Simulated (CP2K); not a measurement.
# Core excitations of carbon tetrafluoride at the F K edge

The F K edge of one free molecule of carbon tetrafluoride (CF₄), computed by linear-response time-dependent DFT in CP2K (PBE with 45 % exact exchange, aug-cc-pVTZ basis) at a relaxed geometry; the core level is corrected by the GW2X method. Each line is drawn as a Gaussian of 0.5 eV full width. The dashed line marks the ionisation threshold.

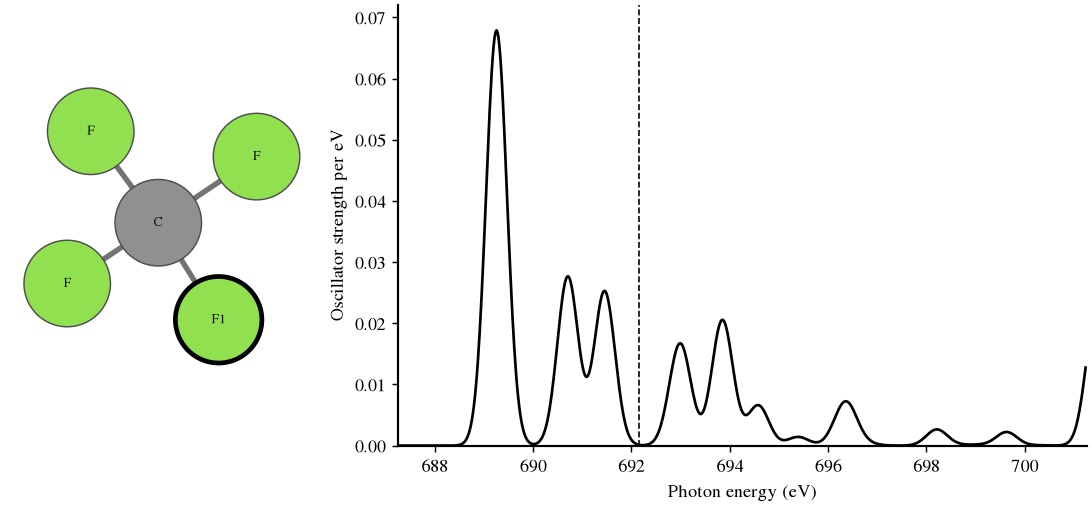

The first maximum lies at 689.3 eV, 2.9 eV below the threshold at 692.1 eV. F1 stands for four atoms with the same bonds; the curves are for one atom. Measured lines are widened by vibrations, which aren't included, and lines and thresholds may lie up to about 3 eV away. Past the threshold the finite basis replaces the continuum by separate lines, which shouldn't be read one by one.

The run (CP2K, core-level spectrum, PBEh(45%), all-electron, CF4, 5 atoms, basis aug-cc-pVTZ) took 27 s on 2 threads of Arm Neoverse V2, shared host.
